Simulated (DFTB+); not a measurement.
CH5NOSi: geometry relaxation

CH5NOSi, computed with GFN2-xTB, R-SCC, dispersion built in (DFTB+ 25.1).

The geometry comes from this level: GFN2-xTB.

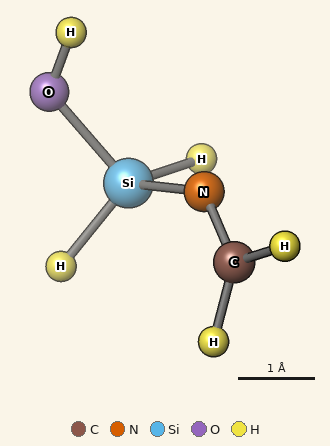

The input geometry (ball-and-stick view, seen at a tilt).

## Key numbers

| quantity | value |
| --- | --- |
| outcome | converged |
| Mermin free energy | −13.437940 hartree |
| basis functions | 26 |
| largest force | 0.006 eV/Å |
| HOMO | −9.98 eV |
| LUMO | −7.19 eV |
| dipole moment | 1.41 D |
| hardware | 1 thread of Intel Xeon (Sapphire Rapids), 16 GiB of memory available, shared host |
| peak memory | 0.071 GiB |

## Notes

Settings noted for this run: optimiser.

## Input file (dftb_in.hsd)
```
Geometry = xyzFormat {
  <<< "mol.xyz"
}

Driver = GeometryOptimisation {
  Optimiser = LBFGS {}
  MaxSteps = 100
  Convergence {
    GradElem = 0.001
  }
  AppendGeometries = Yes
}

Hamiltonian = xTB {
  Method = "GFN2-xTB"
}

Analysis {
  PrintForces = Yes
}

Options {
  WriteResultsTag = Yes
}

ParserOptions {
  ParserVersion = 14
}
```

## File mol.xyz
```
9

C      0.524300     1.678640     0.297280
N     -0.220420     0.733890    -0.021580
Si     0.024190    -0.941120    -0.383410
O     -1.102000    -1.760040     0.451120
H      1.604790     1.600570     0.455720
H      0.099470     2.670930     0.439460
H      1.253080    -1.591750     0.049900
H     -0.200590    -0.985980    -1.827680
H     -1.982800    -1.405140     0.539180
```

Command:
```bash
dftb+ > run.log
```

## Output
```
|  DFTB+ development version (commit: a23bfb2)

Reading input file 'dftb_in.hsd'
Parser version: 14

--------------------------------------------------------------------------------

Processed input in HSD format written to 'dftb_pin.hsd'

Starting initialization...
--------------------------------------------------------------------------------
OpenMP threads:              1
Chosen random seed:          646191082
Current stacksize:           unlimited
Mode:                        Geometry optimisation relaxation
Self consistent charges:     Yes
SCC-tolerance:                 0.100000E-04
Max. scc iterations:                    100
Shell resolved Hubbard:      Yes
Spin polarisation:           No
Nr. of up electrons:            12.000000
Nr. of down electrons:          12.000000
Periodic boundaries:         No
Electronic solver:           Relatively robust
Mixer:                       Broyden mixer
Mixing parameter:                  0.200000
Nr. of chrg. vec. in memory:            100
Max. SCC-cycles:                        100
Max. nr. of geometry steps:             100
tblite library version:      0.3.0
-> parametrization:          GFN2-xTB
-> repulsion:                Yes
-> dispersion:               Yes
-> halogen bonding:          No
-> electrostatics:           Yes
   -> isotropic:             Yes
   -> anisotropic:           Yes
   -> third-order:           Yes
Electronic temperature:              0.950045E-03 H      0.258520E-01 eV
Initial charges:             Set automatically (system chrg:   0.000E+00)
Included shells:             C:  s, p
                             N:  s, p
                            Si:  s, p, d
                             O:  s, p
                             H:  s
Extra options:
                             Mulliken analysis
                             Force calculation
Force type                   original

--------------------------------------------------------------------------------

***  Geometry step: 0

 iSCC Total electronic   Diff electronic      SCC error
    1   -0.13353575E+02    0.00000000E+00    0.13185242E+01
    2   -0.13533478E+02   -0.13353575E+02    0.86938445E+00
    3   -0.13574293E+02   -0.17990260E+00    0.37772904E+00
    4   -0.13584651E+02   -0.40814595E-01    0.24339743E+00
    5   -0.13577786E+02   -0.10358394E-01    0.18852850E+00
    6   -0.13583192E+02    0.68648019E-02    0.57728168E-01
    7   -0.13582365E+02   -0.54056602E-02    0.30671853E-01
    8   -0.13582296E+02    0.82651028E-03    0.35661749E-01
    9   -0.13582678E+02    0.69094783E-04    0.59582663E-02
   10   -0.13582784E+02   -0.38120711E-03    0.58069722E-02
   11   -0.13582852E+02   -0.10660032E-03    0.80779240E-03
   12   -0.13582852E+02   -0.68174263E-04    0.94852131E-03
   13   -0.13582848E+02    0.69386499E-06    0.80355250E-03
   14   -0.13582846E+02    0.31435771E-05    0.12973380E-03
   15   -0.13582847E+02    0.20809424E-05    0.13078490E-03
   16   -0.13582847E+02   -0.12322731E-06    0.54411398E-05

Total Energy:                      -13.4379402910 H         -365.6650 eV
Extrapolated to 0K:                -13.4379402910 H         -365.6650 eV
Total Mermin free energy:          -13.4379402910 H         -365.6650 eV
Force related energy:              -13.4379402910 H         -365.6650 eV

total energy  -1.3437940E+01 H       energy change -1.3437940E+01 H
gradient norm  1.9667121E-04 H/a0    max. gradient  1.0524432E-04 H/a0
step length    0.0000000E+00 a0      max. step      0.0000000E+00 a0

Geometry converged

--------------------------------------------------------------------------------
--------------------------------------------------------------------------------
SCC                                    +       0.02 ( 78.2%)       0.03 ( 89.2%)
--------------------------------------------------------------------------------
Missing                                +       0.00 ( 21.8%)       0.00 ( 10.8%)
Total                                  =       0.02 (100.0%)       0.04 (100.0%)
--------------------------------------------------------------------------------
```

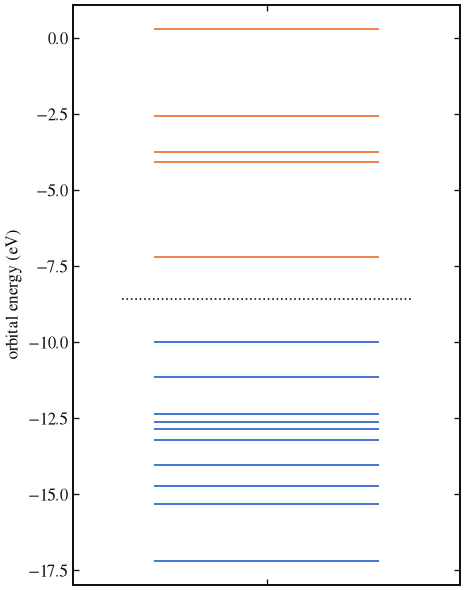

Orbital energies near the frontier; the dotted line parts filled from empty levels, and levels within 0.02 eV of each other stand side by side. Highest filled −9.98 eV, lowest empty −7.19 eV, 2.79 eV apart.

Cost: the DFTB+ run behind this (9 atoms in its input) took 0.08 s of wall time on one thread of Intel Xeon Platinum 8488C (Sapphire Rapids). The machine was shared, so the time is rough.
